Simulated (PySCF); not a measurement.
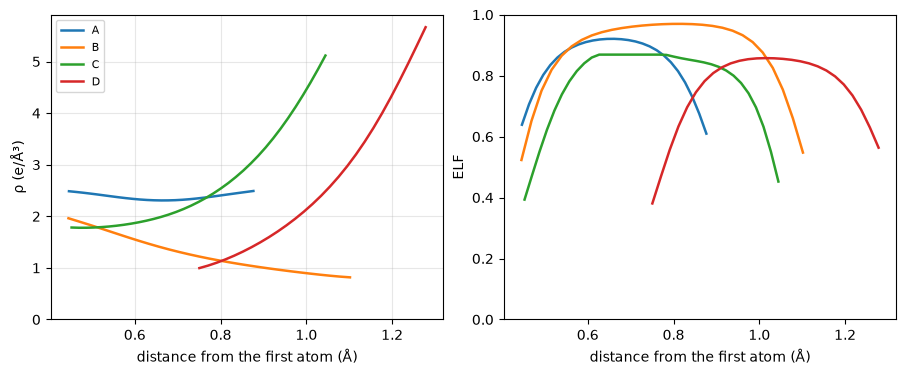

*C3H8OSi (SMILES C=C[SiH2]OC). Electron density and electron localisation function along straight lines between neighbouring atoms. The curves leave out the atomic cores.*

Geometry: GFN2-xTB.

Theory: PBE0/pcSseg-1, SCF density, gas phase, non-relativistic in PySCF 2.14.0.

```yaml
atoms:
  - { symbol: C, position_ang: [-2.1554, 0.4633, 1.0395] }
  - { symbol: C, position_ang: [-1.8283, -0.0689, -0.1268] }
  - { symbol: Si, position_ang: [-0.0847, -0.4062, -0.7290] }
  - { symbol: O, position_ang: [0.8468, 0.1052, 0.4976] }
  - { symbol: C, position_ang: [2.2365, 0.0918, 0.5870] }
  - { symbol: H, position_ang: [-1.3973, 0.7490, 1.7497] }
  - { symbol: H, position_ang: [-3.1788, 0.6370, 1.3388] }
  - { symbol: H, position_ang: [-2.6184, -0.3437, -0.8148] }
  - { symbol: H, position_ang: [0.1309, -1.8362, -0.9965] }
  - { symbol: H, position_ang: [0.2154, 0.3343, -1.9636] }
  - { symbol: H, position_ang: [2.6859, 0.6903, -0.2097] }
  - { symbol: H, position_ang: [2.6238, -0.9278, 0.5136] }
  - { symbol: H, position_ang: [2.5189, 0.5124, 1.5533] }
```

Which curve belongs to which contact (C–C, C–O, C–Si and Si–O)? The first atom named is at distance zero.

Curve A: C–C (1.32 Å): ρ at the midpoint is about 2.3 e/Å³; the ELF peaks at about 0.90 between the atoms (a multiple bond). Curve B: C–Si (1.88 Å): the density is about 0.96 e/Å³ at the midpoint; the ELF peaks at about 0.95 between the atoms, as expected for a shared electron pair. Curve C: C–O (1.39 Å): ρ is about 2.1 e/Å³ halfway, with its minimum of 1.8 e/Å³ about 0.5 Å from C; the ELF peaks at about 0.85 between the atoms: a polar covalent bond. Curve D: Si–O (1.62 Å): ρ is about 1.2 e/Å³ halfway; the ELF peaks at about 0.85 between the atoms; a polar covalent bond.

Cost: the PBE0/pcSseg-1 NMR shielding run behind this (13 atoms in its input) took 10 s of wall time on one thread of Intel Xeon 6975P-C, with a peak memory of 0.63 GiB. The host was shared with other jobs.
